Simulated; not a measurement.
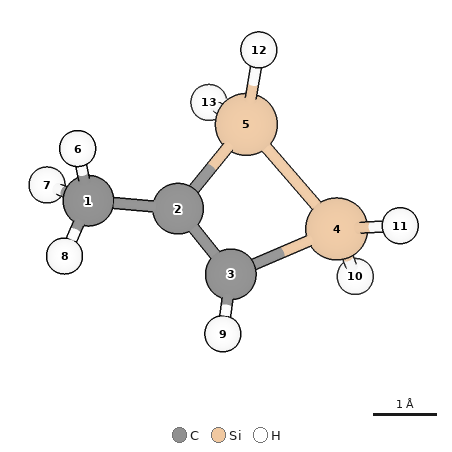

Starting structure of C₃H₈Si₂ (coarse preliminary run). Style: ball-and-stick. Shown at a tilt.

The start comes from a force field.

Method: RKS PBE-D4/def2-SVP.

The input:
```yaml
crystal:
  periodic: [false, false, false]
  atoms:
    - {symbol: C, position_ang: [-1.819000, 0.501900, 0.770900]}
    - {symbol: C, position_ang: [-0.512200, 0.011800, 0.183400]}
    - {symbol: C, position_ang: [-0.131500, -1.243000, -0.154400]}
    - {symbol: Si, position_ang: [1.756700, -0.986800, -0.767400]}
    - {symbol: Si, position_ang: [1.058100, 1.063200, -0.265200]}
    - {symbol: H, position_ang: [-1.703200, 1.053400, 1.721500]}
    - {symbol: H, position_ang: [-2.287600, 1.267900, 0.070100]}
    - {symbol: H, position_ang: [-2.531400, -0.262200, 0.897900]}
    - {symbol: H, position_ang: [-0.634100, -2.173900, -0.029900]}
    - {symbol: H, position_ang: [1.813000, -1.348800, -2.181500]}
    - {symbol: H, position_ang: [2.660100, -1.670900, 0.145100]}
    - {symbol: H, position_ang: [1.640600, 1.706100, 0.995800]}
    - {symbol: H, position_ang: [0.711000, 2.046700, -1.371400]}
basis:
  gaussian: {orbitals: def2-SVP}
hamiltonian: {xc: pbe, dispersion: d4}
relax: {f_tol: 0.03, max_steps: 200}
```

Run as
```bash
dft run in.yaml --threads 4 --pin off --events-out ev --progress --plain --max-ram 10444MiB
```

Question: Predict the outcome.

Answer: The atom that moves furthest after the best rigid fit is H9 (0.18 Å). Largest moves by element: H 0.18 Å, Si 0.11 Å, C 0.06 Å. Some distances before and after: Si4–Si5 2.223 → 2.346 Å, C3–Si4 2.002 → 1.895 Å, C1–H8 1.052 → 1.110 Å, Si4–H11 1.455 → 1.508 Å. Among the angles between lasting bonds that change: H10–Si4–H11 117.8° → 107.8°, C3–Si4–H10 107.5° → 115.8°, C2–C3–H9 130.4° → 122.4°. The energy falls by 11.9 kcal/mol in 4 accepted moves (6 points after the start). Largest force component: 2.6 eV/Å at the start, 0.02 eV/Å at the end. The line search rejected the trial steps at points 2, 4 of the run, counted from 0.

History of the run:

```json
{"step": "0", "E − E(0), kcal/mol": "0.00", "largest force component, eV/Å": "2.5549", "note": ""}
{"step": "1", "E − E(0), kcal/mol": "-10.33", "largest force component, eV/Å": "0.9322", "note": ""}
{"step": "2", "E − E(0), kcal/mol": "-9.20", "largest force component, eV/Å": "1.3129", "note": "rejected"}
{"step": "3", "E − E(0), kcal/mol": "-11.65", "largest force component, eV/Å": "0.2825", "note": ""}
{"step": "4", "E − E(0), kcal/mol": "-11.58", "largest force component, eV/Å": "0.3832", "note": "rejected"}
{"step": "5", "E − E(0), kcal/mol": "-11.86", "largest force component, eV/Å": "0.0799", "note": ""}
{"step": "6", "E − E(0), kcal/mol": "-11.88", "largest force component, eV/Å": "0.0199", "note": ""}
```

The structure at the end:

```xyz
13

C    -1.8316    0.4817    0.7464
C    -0.4985    0.0730    0.1967
C    -0.1070   -1.2021   -0.1199
Si    1.6710   -1.0615   -0.7592
Si    1.0352    1.1338   -0.2308
H    -1.7137    1.0016    1.7212
H    -2.3323    1.2086    0.0712
H    -2.5103   -0.3842    0.8910
H    -0.7746   -2.0772    0.0106
H     1.8850   -1.4552   -2.1992
H     2.7212   -1.7578    0.0692
H     1.6577    1.8527    0.9413
H     0.8185    2.1519   -1.3237
```

After the run, drawn alike:

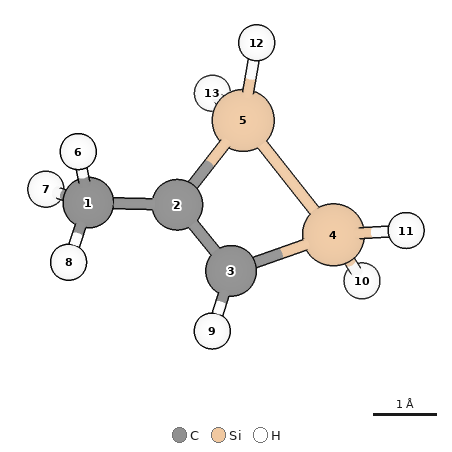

The run behind this (13 atoms in its input) needed 11 s on 4 threads of Arm Neoverse V1. The host was shared with other jobs. The program was a development build.
